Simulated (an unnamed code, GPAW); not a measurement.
**STM contrast on V2CS2 MXene under V2NO2 MXene, AB**

Wanted: filled- and empty-state images of V2CS2 MXene under V2NO2 MXene, AB, with its work function.

Calculated with GPAW 26.7.0 and the unnamed code; unnamed-code plane waves; layer without images along its normal, relaxation of atoms and in-plane cell, with D3(BJ) dispersion; PAW set soft_1, in the first sound run; inputs show where later runs differ.

## (1) The starting structure

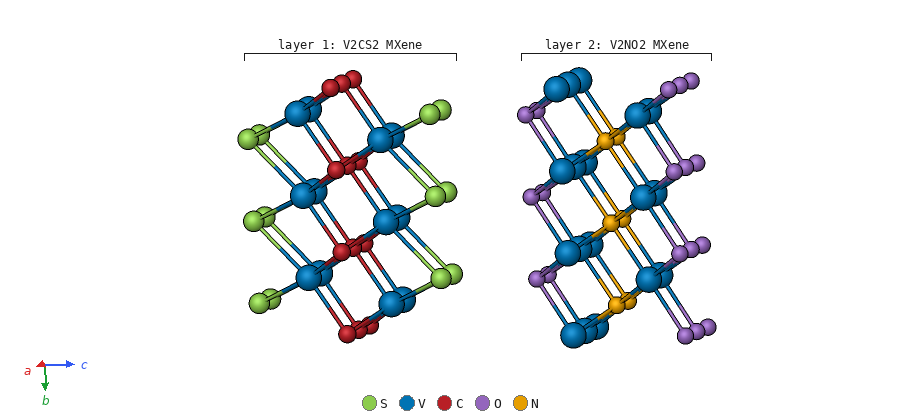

The cell as given, from the side, with the c axis across the page (sulfur green, vanadium blue, carbon red, oxygen purple, nitrogen orange). 2×3×1 cells are drawn. Bonds to atoms that aren't drawn are left out. Some periodic images of atoms are drawn too.

The cell holds 10 atoms: 2 S, 4 V, 1 C, 2 O and 1 N. Its edges and angles: a = 2.976 Å, b = 2.976 Å, c = 31.285 Å, α = 90.0°, β = 90.0°, γ = 120.0°. Regions: layer 1: V2CS2 MXene, 5 atoms (2 S, 2 V and 1 C); layer 2: V2NO2 MXene, 5 atoms (2 O, 2 V and 1 N). Vacuum lies along c.

## (2) Relaxing the atoms

The atoms are relaxed first, since the surface dipole, and with it the work function, follows the positions of the outer layers.

The input, input.yaml:

```yaml
crystal:
  lattice:
    - [2.976402, 0.0, 0.0]
    - [-1.488201, 2.5776397439, 0.0]
    - [0.0, 0.0, 31.2845993337]
  atoms:
    - { symbol: S, position: [0.3333333333, 0.6666666667, 0.2876814852] }
    - { symbol: V, position: [0.6666666667, 0.3333333333, 0.3417949897], spin: 2.0 }
    - { symbol: C, position: [0.0, 0.0, 0.3797854052] }
    - { symbol: V, position: [0.3333333333, 0.6666666667, 0.4177758207], spin: 2.0 }
    - { symbol: S, position: [0.6666666667, 0.3333333333, 0.4718893252] }
    - { symbol: O, position: [0.6666666667, 0.3333333333, 0.5661849231] }
    - { symbol: V, position: [0.0, 0.0, 0.6021630888], spin: 2.0 }
    - { symbol: "N", position: [0.3333333333, 0.6666666667, 0.639251719] }
    - { symbol: V, position: [0.6666666667, 0.3333333333, 0.6763403491], spin: 2.0 }
    - { symbol: O, position: [0.0, 0.0, 0.7123185148] }
  periodic: [true, true, false]
magnetization:
  spin_polarized: true
kpoints:
  mp_grid: { grid: [12, 12, 1] }
hamiltonian:
  xc: pbe
  dispersion: d3bj
  pseudopotentials: { kind: paw, paw: { folder: soft_1 } }
scf:
  occupations: { method: fermi_dirac, width: 0.05 }
relax:
  f_tol: 0.01
  max_steps: 90
  cell: {}
```

On the command line:

```bash
> dft run input.yaml --threads 4 --pin off --max-ram 8192MiB --backend cpu --events-out ev --progress --plain --runs-dir out
```

Numbers of over 12 decimals in the logs are rounded to 6 here.

What it wrote:

```text
Warning: crystal.periodic: the lattice vector that does not repeat stood 0.000° off the slab's normal, 31.285 Å along it as the deck builds it. The run solves the slab on a vector along the normal, 50.369 Å long, with every atom where it was (on the deck's vector they left 18.00 Å outside them, and the widest stretch free of ions among them is 2.95 Å). A fractional position that the run reports is one of the run's ce [...]
crystal.periodic: the lattice vector that does not repeat stood 0.000° off the slab's normal, 31.285 Å along it as the deck builds it. The run solves the slab on a vector along the normal, 50.369 Å long, with every atom where it was (on the deck's vector they left 18.00 Å outside them, and the widest stretch free of ions among them is 2.95 Å). A fractional position that the run reports is one of the run's cell, which [...]
Engine: dft, aarch64-unknown-linux-gnu
Pseudopotentials: kind: paw
Pseudopotential: S, paw, valence charge 6, recommended cutoff 420 eV (normal), soft_1/S.paw
Pseudopotential: V, paw, valence charge 13, recommended cutoff 420 eV (normal), soft_1/V.paw
Pseudopotential: C, paw, valence charge 4, recommended cutoff 420 eV (normal), soft_1/C.paw
Pseudopotential: O, paw, valence charge 6, recommended cutoff 420 eV (normal), soft_1/O.paw
Pseudopotential: N, paw, valence charge 5, recommended cutoff 420 eV (normal), soft_1/N.paw
Functional definition: PBE
  parameter kappa = 0.804
  parameter beta = 0.066725
  exchange = pbe_x(kappa = kappa, mu = beta*pi^2/3)
  correlation = pbe_c(beta = beta)
Crystal: 10 atoms, lattice volume = 386.437 Å³
Basis set: ecut = 420 eV, 7393 PW (Γ), exchange–correlation on 40×40×720 points (8 copies of the dense FFT grid, shifted against one another)
Bands: 57, of which v1, the nominal top of the filled ones, is band 43 counted from 1 (42 counted from 0)
Symmetry: 6 space group operations
Space group: P3m1 (ITA 156), of the structure as read, at distance tolerance 7.3e-5 Å
Magnetic group: BNS 156.49 (UNI 1279), of the structure as read, at distance tolerance 7.3e-5 Å
k-points: 19 of 144 (time reversal used)
Non-local potential: S, projectors of the file, l = 0: 2, l = 1: 2, l = 2: 1
Non-local potential: V, projectors of the file, l = 0: 3, l = 1: 2, l = 2: 3, l = 3: 1
Non-local potential: C, projectors of the file, l = 0: 2, l = 1: 2, l = 2: 1
Non-local potential: O, projectors of the file, l = 0: 2, l = 1: 2, l = 2: 1
Non-local potential: N, projectors of the file, l = 0: 2, l = 1: 2, l = 2: 1
PAW form: soft (Blöchl's): semilocal exchange-correlation on the pseudo side does not see the compensation charge
PAW one-centre angular grid: S, 110 points (default); XC on 64 Gauss nodes
PAW one-centre angular grid: V, 590 points (default); XC on 64 Gauss nodes
PAW one-centre angular grid: C, 110 points (default); XC on 64 Gauss nodes
PAW one-centre angular grid: O, 110 points (default); XC on 64 Gauss nodes
PAW one-centre angular grid: N, 110 points (default); XC on 64 Gauss nodes
Starting moments: Σ|m| = 8 μB on 4 of 10 sites
Initial wavefunctions: pseudopotential atomic-orbital guess
Functional: x = pbe(κ = 0.804, μ = 0.219515), c = pbe(β = 0.066725)
SCF iter   1: F=—  HF=-15241.589722 eV  |F-HF|=—  |Δ(HF+E_count)|=         —  Δρ=5.85e-2 (↑5.85e-2 ↓4.00e-2)  dr2=4.46e1  dr2_m=2.16e0  M=3.987 μB ∫|m|=5.077 μB  β_m=0.30  ethr=3.10e-3  ⟨swp⟩=14.3  Hψ=15042  notcnv=0
Mixer restart at iter 1: flushing history
preconditioner: auto → LDOS  [metal: Δε(μ)=0.003 eV  Ē_g=9.529 eV  σ=0.050 eV  W_gap=0.02  n_scr=32 (ndim 8)  ℏωp=13.8 eV  f_vac=0.671  D(μ)=7.70/eV (n_scr^D=30)]
spin=Collinear: LDOS preconditioning applied to the charge; magnetization (m = ρ↑ − ρ↓) channel mixes plain (no charge-response kernel on spin).
SCF iter   2: F=—  HF=-15234.852446 eV  |F-HF|=—  |Δ(HF+E_count)|=    6.74e0  Δρ=3.67e-2 (↑3.67e-2 ↓2.40e-2)  dr2=1.73e1  dr2_m=1.15e0  M=3.696 μB ∫|m|=4.940 μB  β_m=0.48  ethr=3.10e-3  ⟨swp⟩=4.7  Hψ=5754  notcnv=0  defer=132
SCF iter   3: F=—  HF=-15232.460488 eV  |F-HF|=—  |Δ(HF+E_count)|=    2.39e0  Δρ=1.10e-2 (↑1.10e-2 ↓9.22e-3)  dr2=1.82e0  dr2_m=2.71e-1  M=3.113 μB ∫|m|=4.323 μB  β_m=0.64  ethr=3.10e-3  ⟨swp⟩=4.1  Hψ=5140  notcnv=0  defer=136
SCF iter   4: F=—  HF=-15232.832602 eV  |F-HF|=—  |Δ(HF+E_count)|=   3.72e-1  Δρ=7.28e-3 (↑7.28e-3 ↓5.59e-3)  dr2=3.43e-1  dr2_m=1.42e-1  M=2.328 μB ∫|m|=3.415 μB  β_m=0.82  ethr=2.14e-3  ⟨swp⟩=2.9  Hψ=3491  notcnv=0  defer=123
SCF iter   5: F=—  HF=-15232.994439 eV  |F-HF|=—  |Δ(HF+E_count)|=   1.62e-1  Δρ=5.42e-3 (↑5.42e-3 ↓5.06e-3)  dr2=2.93e-2  dr2_m=9.62e-2  M=1.878 μB ∫|m|=2.824 μB  β_m=0.73  ethr=4.04e-4  ⟨swp⟩=2.8  Hψ=3715  notcnv=0  defer=123
SCF iter   6: F=—  HF=-15233.295432 eV  |F-HF|=—  |Δ(HF+E_count)|=         —  Δρ=7.26e-3 (↑7.26e-3 ↓6.97e-3)  dr2=1.28e-1  dr2_m=1.74e-1  M=0.632 μB ∫|m|=0.895 μB  β_m=0.91  ethr=3.45e-5  ⟨swp⟩=3.4  Hψ=5634  notcnv=0  defer=124
SCF iter   7: F=—  HF=-15233.297798 eV  |F-HF|=—  |Δ(HF+E_count)|=   2.37e-3  Δρ=5.80e-3 (↑5.17e-3 ↓5.80e-3)  dr2=1.92e-1  dr2_m=1.02e-1  M=0.059 μB ∫|m|=0.412 μB  β_m=0.96  ethr=3.45e-5  ⟨swp⟩=4.4  Hψ=5646  notcnv=0  defer=79
SCF iter   8: F=—  HF=-15233.294717 eV  |F-HF|=—  |Δ(HF+E_count)|=   3.08e-3  Δρ=4.59e-3 (↑4.59e-3 ↓3.94e-3)  dr2=5.78e-2  dr2_m=5.52e-2  M=0.373 μB ∫|m|=0.497 μB  β_m=0.86  ethr=3.45e-5  ⟨swp⟩=3.7  Hψ=5683  notcnv=0  defer=73
SCF iter   9: F=—  HF=-15233.289236 eV  |F-HF|=—  |Δ(HF+E_count)|=   5.48e-3  Δρ=2.82e-3 (↑2.82e-3 ↓2.54e-3)  dr2=2.09e-3  dr2_m=2.51e-2  M=0.202 μB ∫|m|=0.427 μB  β_m=0.93  ethr=3.45e-5  ⟨swp⟩=2.6  Hψ=4215  notcnv=0  defer=73
SCF iter  10: F=—  HF=-15233.298581 eV  |F-HF|=—  |Δ(HF+E_count)|=   9.34e-3  Δρ=3.27e-3 (↑3.23e-3 ↓3.27e-3)  dr2=5.20e-3  dr2_m=3.72e-2  M=0.030 μB ∫|m|=0.740 μB  β_m=0.93  ethr=2.46e-6  ⟨swp⟩=4.0  Hψ=5798  notcnv=0  defer=73
SCF iter  11: F=—  HF=-15233.292143 eV  |F-HF|=—  |Δ(HF+E_count)|=   6.44e-3  Δρ=2.72e-3 (↑2.61e-3 ↓2.72e-3)  dr2=2.03e-3  dr2_m=2.50e-2  M=0.071 μB ∫|m|=0.520 μB  β_m=0.96  ethr=2.46e-6  ⟨swp⟩=2.9  Hψ=3974  notcnv=0  defer=71
SCF iter  12: F=—  HF=-15233.285529 eV  |F-HF|=—  |Δ(HF+E_count)|=   6.61e-3  Δρ=1.38e-3 (↑1.31e-3 ↓1.38e-3)  dr2=1.33e-2  dr2_m=5.54e-3  M=0.065 μB ∫|m|=0.231 μB  β_m=0.98  ethr=2.38e-6  ⟨swp⟩=3.1  Hψ=4841  notcnv=0  defer=72
SCF iter  13: F=—  HF=-15233.286689 eV  |F-HF|=—  |Δ(HF+E_count)|=   1.16e-3  Δρ=1.76e-3 (↑1.76e-3 ↓1.74e-3)  dr2=1.17e-2  dr2_m=1.07e-2  M=0.068 μB ∫|m|=0.307 μB  β_m=0.84  ethr=2.38e-6  ⟨swp⟩=2.9  Hψ=5014  notcnv=0  defer=72
[...]
relax step   7: F+E_penalty+E_count = -15234.09199363 eV  Δ(F+E_penalty+E_count) = -1.062e-4 eV  max|allowed force component| = 3.165e-3 eV/Å  Δτ_max = 0.0054 Å  P = +0.003 N/m  Ω = 382.680 Å³  energy of the carried Pulay correction = +2.577e-3 eV  fix = [c, alpha, beta]  reactions: c +0.000 N/m  (6 SCF iters, dr2 threshold 1.43e-7 eV, accepted)
Initial wavefunctions: pseudopotential atomic-orbital guess (no wavefunctions were taken with the density)
iter 1 solved again at ethr=3.02e-7 eV; its pass at ethr=3.10e-3 eV (dr2=2.57e-4 eV) is discarded
SCF iter   1: F=—  HF=-15234.089260 eV  |F-HF|=—  |Δ(HF+E_count)|=         —  Δρ=1.70e-5 (↑1.63e-5 ↓1.70e-5)  dr2=4.74e-6  dr2_m=1.01e-7  M=-0.007 μB ∫|m|=2.260 μB  β_m=0.65  ethr=3.02e-7  ⟨swp⟩=6.6  Hψ=25818  notcnv=0
preconditioner: auto → LDOS  [metal: Δε(μ)=0.001 eV  Ē_g=8.312 eV  σ=0.050 eV  W_gap=0.01  n_scr=28 (ndim 8)  ℏωp=13.8 eV  f_vac=0.687  D(μ)=6.33/eV (n_scr^D=26)]
spin=Collinear: LDOS preconditioning applied to the charge; magnetization (m = ρ↑ − ρ↓) channel mixes plain (no charge-response kernel on spin).
SCF iter   2: F=—  HF=-15234.089317 eV  |F-HF|=—  |Δ(HF+E_count)|=   5.64e-5  Δρ=7.47e-6 (↑7.21e-6 ↓7.47e-6)  dr2=6.25e-7  dr2_m=8.08e-10  M=-0.007 μB ∫|m|=2.261 μB  β_m=0.56  ethr=5.58e-9  ⟨swp⟩=3.6  Hψ=5272  notcnv=0
SCF iter   3: F=—  HF=-15234.089317 eV  |F-HF|=—  |Δ(HF+E_count)|=   6.20e-8  Δρ=2.59e-6 (↑2.51e-6 ↓2.59e-6)  dr2=2.10e-7  dr2_m=1.05e-8  M=-0.007 μB ∫|m|=2.261 μB  β_m=0.63  ethr=7.35e-10  ⟨swp⟩=2.5  Hψ=3287  notcnv=0
SCF iter   4: F=—  HF=-15234.089317 eV  |F-HF|=—  |Δ(HF+E_count)|=   2.05e-7  Δρ=1.33e-6 (↑1.33e-6 ↓1.33e-6)  dr2=1.68e-8  dr2_m=9.81e-10  M=-0.007 μB ∫|m|=2.261 μB  β_m=0.61  ethr=2.47e-10  ⟨swp⟩=2.3  Hψ=2936  notcnv=0
SCF iter   5: F=—  HF=-15234.089317 eV  |F-HF|=—  |Δ(HF+E_count)|=   1.02e-7  Δρ=4.80e-7 (↑4.56e-7 ↓4.80e-7)  dr2=2.45e-9  dr2_m=1.23e-10  M=-0.007 μB ∫|m|=2.261 μB  β_m=0.60  ethr=1.97e-11  ⟨swp⟩=3.6  Hψ=4512  notcnv=0
SCF iter   6: F=—  HF=-15234.089317 eV  |F-HF|=—  |Δ(HF+E_count)|=   3.45e-8  Δρ=1.38e-7 (↑1.11e-7 ↓1.38e-7)  dr2=2.68e-10  dr2_m=3.34e-11  M=-0.007 μB ∫|m|=2.261 μB  β_m=0.60  ethr=2.88e-12  ⟨swp⟩=3.2  Hψ=4688  notcnv=0
SCF iter   7: F=—  HF=-15234.089317 eV  |F-HF|=—  |Δ(HF+E_count)|=  4.95e-10  Δρ=9.32e-8 (↑8.01e-8 ↓9.32e-8)  dr2=1.19e-10  dr2_m=8.62e-12  M=-0.007 μB ∫|m|=2.261 μB  β_m=0.65  ethr=1.00e-12  ⟨swp⟩=2.5  Hψ=3391  notcnv=0
SCF iter   8: F=—  HF=-15234.089317 eV  |F-HF|=—  |Δ(HF+E_count)|=  1.24e-10  Δρ=3.94e-8 (↑3.12e-8 ↓3.94e-8)  dr2=2.01e-11  dr2_m=9.27e-13  M=-0.007 μB ∫|m|=2.261 μB  β_m=0.73  ethr=1.00e-12  ⟨swp⟩=1.4  Hψ=2455  notcnv=0
SCF iter   9: F=—  HF=-15234.089317 eV  |F-HF|=—  |Δ(HF+E_count)|=  1.33e-10  Δρ=6.68e-9 (↑6.68e-9 ↓6.04e-9)  dr2=7.75e-13  dr2_m=5.64e-14  M=-0.007 μB ∫|m|=2.261 μB  β_m=0.78  ethr=1.00e-12  ⟨swp⟩=1.5  Hψ=2352  notcnv=0
SCF iter  10: F=-15234.089317 eV  HF=-15234.089317 eV  |F-HF|=1.18e-10  |Δ(HF+E_count)|=  2.95e-10  Δρ=1.99e-8 (↑1.96e-8 ↓1.99e-8)  dr2=5.93e-12  dr2_m=6.21e-14  M=-0.007 μB ∫|m|=2.261 μB  ethr=1.00e-12  ⟨swp⟩=8.4  Hψ=13515  notcnv=0
the starting moments were not kept: 1 of 4 ended reversed and 1 kept their direction, counting a site from 0.1 of the cell's largest site moment. The largest reversed, site 6 (counted from 0, in the order of the report's site_moments_mub), started with +2.0 μB and closes at -8.3e-1 μB in its sphere. The net magnetisation is 7.1e-3 μB in size, at most 0.1 of the 8 μB that the starting moments add up to as vectors.
SCF 8 converged in 10 iterations: F = -15234.089317 eV  dr2 = 5.93e-12
relax step   8: F+E_penalty+E_count = -15234.08931710 eV  Δ(F+E_penalty+E_count) = +2.677e-3 eV  max|allowed force component| = 3.169e-3 eV/Å  Δτ_max = 0.0000 Å  P = -0.006 N/m  Ω = 382.680 Å³  fix = [c, alpha, beta]  reactions: c -0.000 N/m  stress off target by 6.17e-3 N/m on what of the cell is left free  SCF on the basis re-selected at this cell (its energy is not comparable with the rows above)  (10 SCF iters)
basis re-selected at this cell: Δ(F+E_penalty+E_count) = +2.677e-3 eV, ΔP = -0.009 N/m vs the last step (what re-selecting the basis moved, of the pressure what is left beyond the Pulay correction that the steps carried, after the strain that the cell walked since its last selection, with what the two solves' SCF thresholds leave and, on support functions, any second-order correction that the steps lacked; it is no m [...]
SCF converged after 10 iterations
Magnetization: -0.0071 μB (42.4964 up, 42.5036 down)
Absolute magnetization: 2.2604 μB (∫|ρ↑−ρ↓|, with the PAW one-centre terms)
Spin contamination: 0.7996 ħ² per cell (⟨S²⟩ above its minimum at these occupations)
Per-site moments (μB) at R_I (Å): [(-4.546587210780098e-5, 0.966661), (-0.000834831, 0.839218), (-7.834637013993746e-5, 0.839218), (-0.00118311, 0.839438), (0.00124485, 0.965744), (0.0056832, 0.804106), (-0.831345, 0.804106), (-0.000525175, 0.858709), (0.827344, 0.802900), (-0.00480802, 0.802900)]
Free energy (F): -15234.089317 eV
Harris-Foulkes:  -15234.089317 eV  (|F-HF|=1.18e-10)
Internal energy: -15234.038936 eV  (E = F + TS)
E sigma→0 (E₀):  -15234.064126 eV
Entropy (-TS):   -0.050381 eV (-5.038 meV/atom)
Fermi energy:    -5.658421 eV
--- Per-component energies (eV) ---
  E_band       = -2282.163810
  E_kinetic    = 1951.292800
  E_local      = -667546.889886  (includes V_loc(G=0)·N_el)
  E_nonlocal   = 551.970208
  E_hartree    = 332404.407485
  E_xc         = -891.537283
  E_vxc        = -1068.994250  (∫ρ·V_xc dr)
  E_paw        = -6269.229640  (= ΣΔE_a)
  E_vpaw       = -978.364387  (= ΣTr[D̂ρ^β])
  E_aug_tail   = 0.006644  (compensation charges beyond the density's cutoff)
  E_ewald      = 324569.223951
  E_disp       = -3.283214  (pairwise vdW)
  E_smearing   = -0.050381  (= −TS)
  E_closure    = -0.000000  (closes the sum)
  Σ components = -15234.089317   (vs F -15234.089317, Δ=0.00e0)
--- Forces (eV/Å), atoms counted from 1 ---
  atom   1  S     -0.00000000    -0.00000000    -0.00027551
  atom   2  V      0.00000000    -0.00000000     0.00018420
  atom   3  C      0.00000000     0.00000000     0.00057576
  atom   4  V      0.00000000     0.00000000     0.00031116
  atom   5  S      0.00000000     0.00000000     0.00097704
  atom   6  O      0.00000000     0.00000000    -0.00105580
  atom   7  V      0.00000000     0.00000000    -0.00081963
  atom   8  N      0.00000000     0.00000000     0.00316874
  atom   9  V      0.00000000    -0.00000000    -0.00210591
  atom  10  O      0.00000000    -0.00000000    -0.00096039
  max |Σ_I F_I| component: 3.21e-7 eV/Å
--- 2D stress c σ (N/m, compression-positive) ---
       -0.006169       0.000000       0.000000
       -0.000000      -0.006169      -0.000000
        0.000000      -0.000000      -0.000000
  P = ½ c Tr σ = -0.0062 N/m
--- Relaxed structure (7 steps of the walk, 7 accepted, 1 SCFs on fresh bases) ---
  F+E_penalty+E_count = -15234.08931710 eV   max|allowed force component| = 3.169e-3 eV/Å   (the final SCF, on the basis selected at the relaxed cell)
  cell:  # Å, volume = 382.6800 Å³
    - [2.961898, 0, 0]
    - [-1.480949, 2.565079, 0]
    - [0, 0, 50.369199]
  atoms:
    - { symbol: S, position: [0.333333, 0.666667, 0.184162] }
    - { symbol: V, position: [0.666667, 0.333333, 0.215973] }
    - { symbol: C, position: [3.109984265152044e-17, 1.8318679905604225e-17, 0.237855] }
    - { symbol: V, position: [0.333333, 0.666667, 0.259756] }
    - { symbol: S, position: [0.666667, 0.333333, 0.291503] }
    - { symbol: O, position: [0.666667, 0.333333, 0.352926] }
    - { symbol: V, position: [2.1400450720579736e-17, 1.8318679905604413e-17, 0.371504] }
    - { symbol: N, position: [0.333333, 0.666667, 0.395073] }
    - { symbol: V, position: [0.666667, 0.333333, 0.418720] }
    - { symbol: O, position: [1.5445778221432966e-17, 1.831867990560441e-17, 0.437177] }
```

Elapsed: 4.4 min, on 4 threads of Arm Neoverse V1, shared host; peak memory 1.2 GiB.

The steps of the relaxation:

| step | energy less that of the first step (eV) | largest force component (eV/Å) | volume (Å³) |
| --- | --- | --- | --- |
| 1 | 0.0000 | 2.3493 | 386.44 |
| 2 | -0.6486 | 1.0476 | 389.68 |
| 3 | -0.7612 | 0.3305 | 379.76 |
| 4 | -0.7716 | 0.3056 | 380.79 |
| 5 | -0.7792 | 0.0764 | 382.16 |
| 6 | -0.7794 | 0.0479 | 382.62 |
| 7 | -0.7795 | 0.0032 | 382.68 |
| 8* | -0.7768 | 0.0032 | 382.68 |

Relaxation steps marked * repeat the geometry before them on a plane-wave basis chosen anew for their cell, so energy and pressure can jump there.

The run keeps the 6 symmetry operations that it works with, so distortions that break them were not tested.

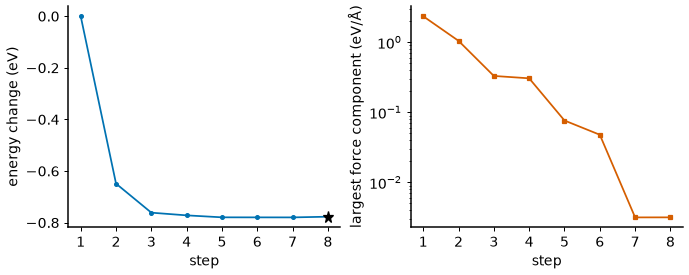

Energy and largest force along the relaxation. Stars mark steps on a basis chosen anew.

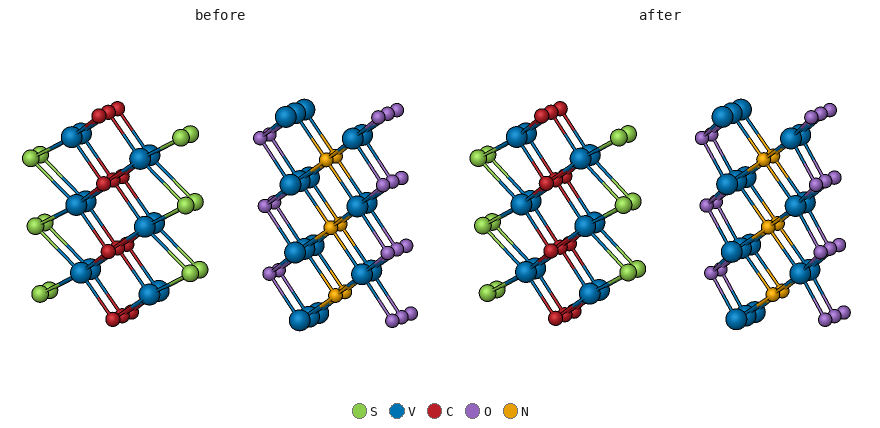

Before and after, at one scale. Bonds to atoms that aren't drawn are left out.

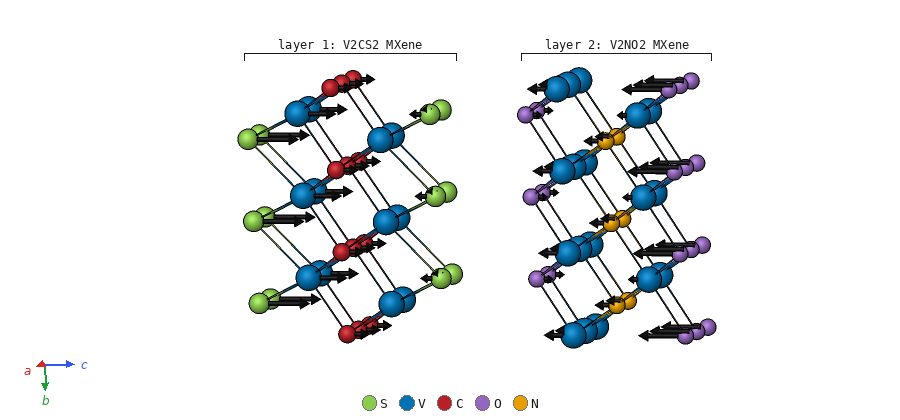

Displacements in the relaxation, exaggerated, measured against the changing cell; the longest in the cell stands for 0.28 Å. Bonds to atoms that aren't drawn are left out. 2×3×1 cells are drawn. Some periodic images of atoms are drawn too.

| cell as run | before | after | change |
| --- | --- | --- | --- |
| a (Å) | 2.976 | 2.962 | -0.5 % |
| b (Å) | 2.976 | 2.962 | -0.5 % |

The atoms that moved most (Å, along periodic axes as changes of fractional coordinates times the final cell, across vacuum about the mean position):

| atom | dx | dy | dz | length |
| --- | --- | --- | --- | --- |
| S1 | 0.000 | 0.000 | 0.276 | 0.276 |
| O10 | 0.000 | 0.000 | -0.264 | 0.264 |
| V2 | 0.000 | 0.000 | 0.185 | 0.185 |
| V7 | 0.000 | 0.000 | -0.126 | 0.126 |
| N8 | 0.000 | 0.000 | -0.099 | 0.099 |
| C3 | 0.000 | 0.000 | 0.099 | 0.099 |
| S5 | 0.000 | 0.000 | -0.080 | 0.080 |
| V9 | 0.000 | 0.000 | -0.068 | 0.068 |

Numbers from this step:

```yaml
free_energy: -15234.0893 eV
smearing_term_ts: 0.05038 eV
magnetization: -0.007107 μB
absolute_magnetization: 2.260 μB
symmetry_operations: 6
```

(Part 1 of 3 ends here.)

[Logs are printed without paths, hosts, clocks, repeated set-up lines and the standing remarks that a program may print on its own settings, such as how far it seeks lower states.]

[Hosts, paths, dates, database ids (printed as entryN), source tags and the programs' standing remarks are cut or masked in the printed files.]
